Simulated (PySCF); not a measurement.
## Electronic structure of CH$_{6}$N$_{2}$O$_{2}$Si$_{2}$ (SMILES O=C(O)[SiH]1N[SiH2]N1) in real space

```xyz
13

O     2.7535    1.1028   -0.8281
C     1.7962    0.3843   -0.6837
O     1.7563   -0.8640   -1.1760
Si    0.1985    0.8906    0.2780
N    -1.2956    0.4644   -0.5013
Si   -1.7236   -0.7053    0.7276
N    -0.2559   -0.2119    1.5426
H     2.6074   -1.0123   -1.6248
H     0.4270    2.3178    0.6389
H    -1.6940    0.6952   -1.3988
H    -2.9941   -0.4309    1.4690
H    -1.7739   -2.1320    0.2804
H     0.2020   -0.5185    2.3874
```

Geometry: PBE0-D3(BJ)/def2-SVP.

Method: PBE0/pcSseg-1, SCF density, gas phase, non-relativistic in PySCF.

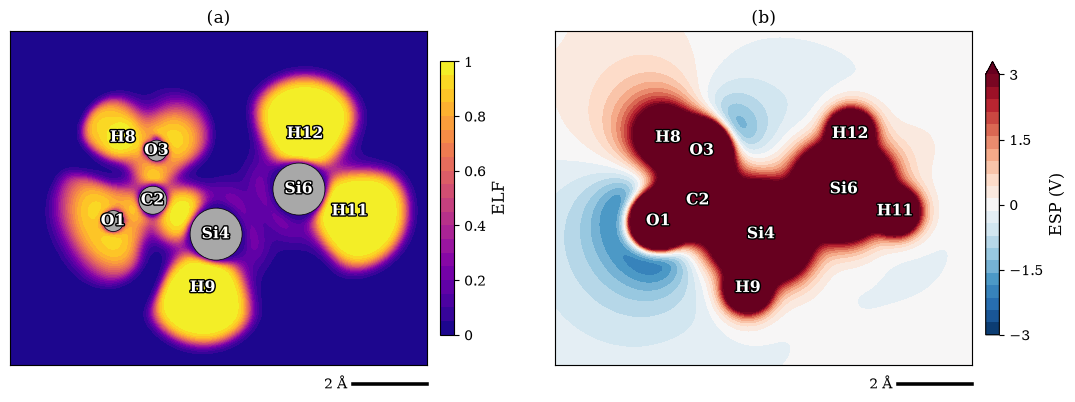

Figure 1. (a) electron localisation function; (b) molecular electrostatic potential on the plane of atoms C2, Si4 and H9. Grey discs cover the atomic cores in the ELF map.

Read the bonding off the picture.

The section cuts through O, C, Si and H sites. C–O (1.21 Å): the ELF peaks at about 0.85 between the atoms; a short, multiple covalent bond. C–Si (1.93 Å): the ELF peaks at about 1 between the atoms, as expected for localised, covalent bonding. O–H (0.97 Å): the ELF climbs to about 1 towards the hydrogen, as it does in any bond to H: an ordinary covalent bond to hydrogen. C–O (1.34 Å): the ELF peaks at about 0.90 between the atoms; a shared but strongly polarised pair. Si–H (1.49 Å): the ELF climbs to about 1 towards the hydrogen. The ELF also peaks beside O1 and O3, away from the bonds: lone-pair regions. In this plane, outside the dense part of the molecule, the potential is most negative (−2.0 V) near O1.

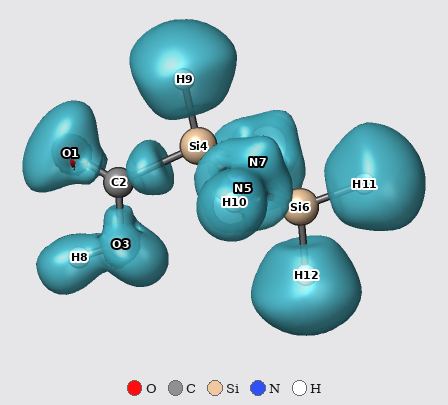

Figure 2. Isosurface of the electron localisation function at 0.75 (cyan), seen across its widest extent. Only the valence region is drawn (cores and ρ < 0.01 e/Å³ removed).

Identify the bonds, lone pairs and shells in this picture.

At this value the surface marks out one region between bonded C–Si atoms (shared pairs), three regions around hydrogen nuclei, one region on O in which the atom's valence shell and bonds are merged, two joined regions spread over several atoms (H, N), in which their bonds and any lone pairs are merged and one joined region spread over several atoms (H, O), in which their bonds and any lone pairs are merged. Along the contacts the grid gives the following. Si–N (1.74 Å): the ELF peaks at about 0.90 between the atoms; a polar covalent bond.

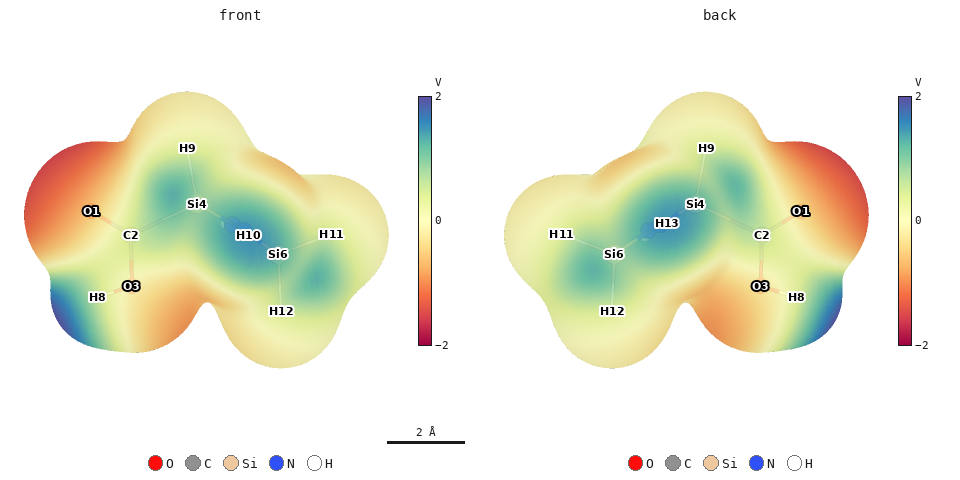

Figure 3. The electrostatic potential painted on the density surface at 0.001 e/bohr³, seen from the front and from behind; red is negative and blue positive.

Which sites attract a positive test charge, and which a negative one?

A positive charge is drawn to the negative regions and a negative charge to the positive ones. The most negative region (about −1.5 V, or −35 kcal/mol for a unit charge) lies over O1, the most positive (about +1.9 V, or +44 kcal/mol for a unit charge) over H8. O1 is a likely acceptor of a hydrogen bond.

Cost: the PBE0/pcSseg-1 NMR shielding run behind this (13 atoms in its input) took 24 s of wall time on one thread of Arm Neoverse V1, with a peak memory of 0.96 GiB. The host was shared with other jobs, which can slow a run.
